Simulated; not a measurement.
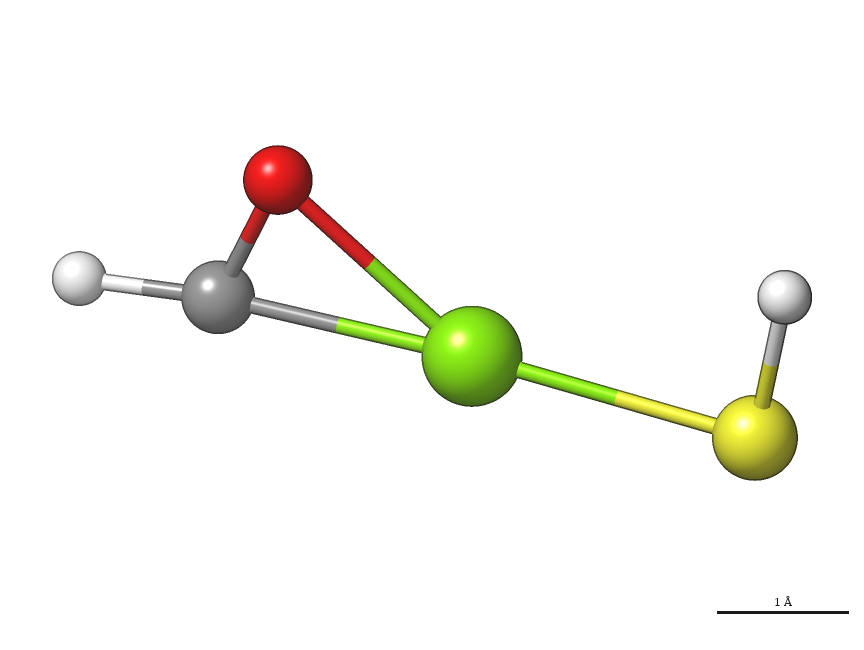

A ball-and-stick model of a molecule. Every bond is drawn as one stick, whatever its order. Colours: carbon grey, oxygen red, sulfur yellow, magnesium green, hydrogen white.

Computed geometry: PBE0-D4/def2-TZVP optimisation. No frequency run is at hand to confirm it as a minimum.

Question: Give the formula.

Answer: CH₂MgOS, 6 atoms: 1 carbon, 2 hydrogen, 1 magnesium, 1 oxygen and 1 sulfur.

Question: Count the bonded pairs by element.

Answer: 1 C–O, 1 C–H, 1 C–Mg, 1 Mg–S, 1 S–H, 1 Mg–O. Sticks follow a distance rule.

The parts below concern this one geometry. Atoms keep their numbers from picture to picture.

## Shape

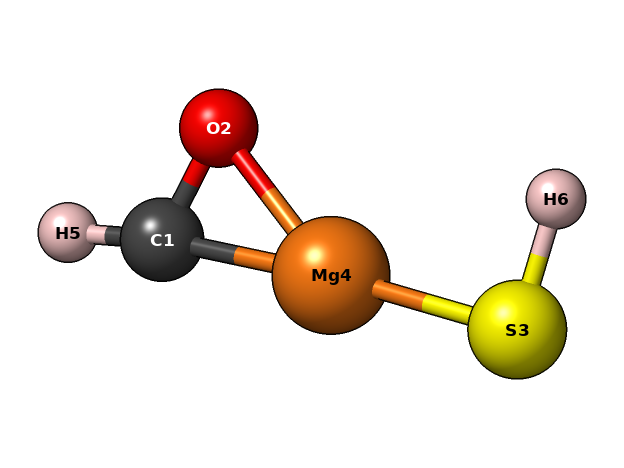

Numbered structure. No frequency run is at hand to confirm it as a minimum.

List the bonds and their lengths.

```
  bond  length (Å)
 C1–O2       1.254
C1–Mg4       2.037
 C1–H5       1.112
O2–Mg4       2.027
S3–Mg4       2.285
 S3–H6       1.345
```

## Charges

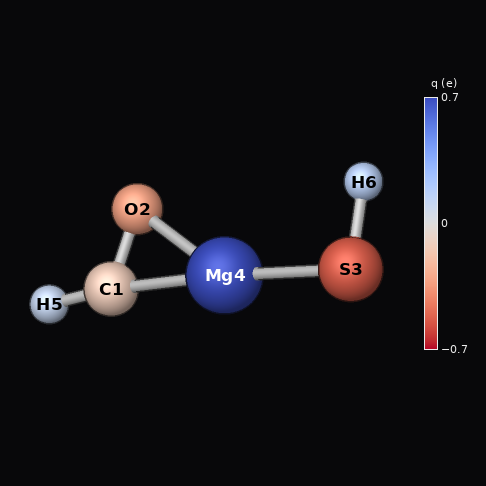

Atoms are coloured by their Mulliken charges. No frequency run is at hand to confirm it as a minimum. Method: RKS PBE0-D4/def2-TZVP.

List the Mulliken charges.

```csv
atom,value (e)
C1,−0.12
O2,−0.31
S3,−0.53
Mg4,0.69
H5,0.11
H6,0.16
```

## Dipole moment

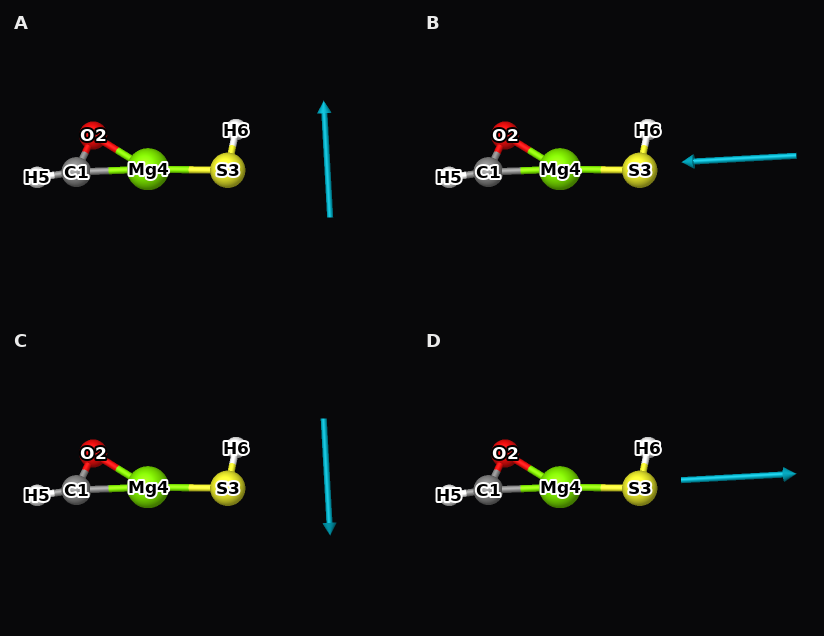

The same molecule four times, each with an arrow. No frequency run is at hand to confirm it as a minimum. Properties computed with RKS PBE0-D4/def2-TZVP.

Question: Which arrow points along the dipole moment, from the negative to the positive end?

Answer: B. The dipole moment is 2.00 D; it points from the side of H6 to the side of H5 (the outermost atoms at the two ends).

## Electronic properties

No frequency run is at hand to confirm it as a minimum. Properties computed with RKS PBE0-D4/def2-TZVPP.

Question: What is the HOMO energy (Kohn–Sham orbital)?

Answer: −6.59 eV.

Question: Give the HOMO–LUMO gap at this level.

Answer: 4.91 eV.

Mulliken values depend strongly on the basis set and can even reverse the polarity of a bond.

Wall times with 6 atoms in the input: PBE0-D4/def2-TZVPP, 3.2 s; PBE0-D4/def2-TZVP, 28 s. They ran on 2 threads of Arm Neoverse V1. Launch command: `dft run in.yaml --threads 2 --pin off --events-out ev --progress --plain --max-ram 4352MiB`. Each time covers all that its run computed. The hosts were shared, so the times are rough. The program was a development build.
